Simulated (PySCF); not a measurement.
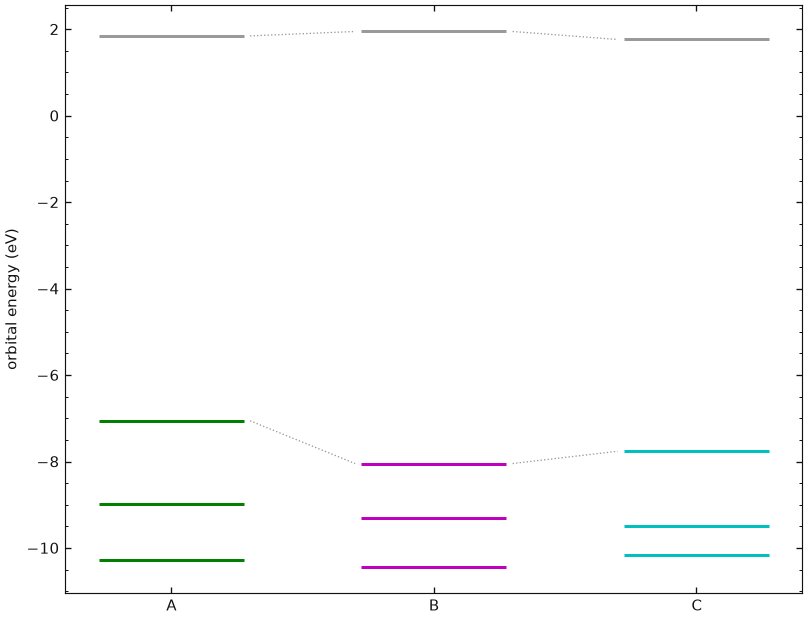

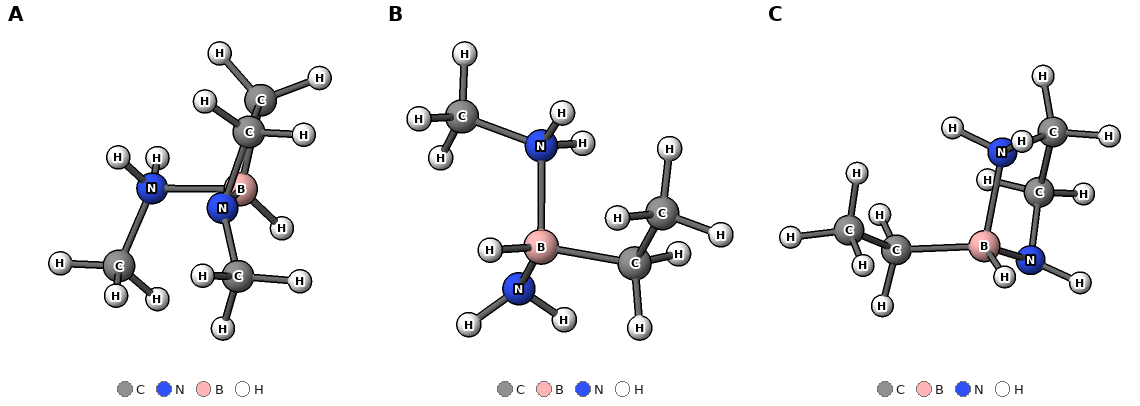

Related molecules: A is C₄H₁₃BN₂, SMILES C[NH2+][B@H-]1CCN1C; B is C₃H₁₃BN₂, SMILES CC[B@H-](N)[NH2+]C; C is C₄H₁₃BN₂, SMILES CC[B@H-]1NCC[NH2+]1. Frontier orbital energies, ωB97X-D/def2-SVPD in PySCF 2.14.0, at a GFN2-xTB geometry (no frequency check); drawn are at most three filled levels and, in grey, the LUMO with any level within 0.03 eV of it; dotted lines join the HOMOs and the LUMOs.

What does the change do to the frontier levels?

Answer. From A to B the HOMO falls by 0.99 eV and the LUMO rises by 0.10 eV, so the separation goes from 8.90 to 9.99 eV. From A to C the HOMO falls by 0.70 eV and the LUMO falls by 0.08 eV, so the separation goes from 8.90 to 9.53 eV.

Caveats, for all or some of the runs: empty levels above zero depend strongly on the basis; one conformer of a flexible molecule; the tight-binding geometry is rougher than a DFT one and adds to the error.

Time and hardware: 3 timed runs behind this (TDDFT wB97X-D/def2-SVPD; inputs of 19 to 20 atoms) needed 72 to 92 s of wall time each, on one thread of Arm Neoverse N1. The hosts were shared with other jobs, which can slow a run.
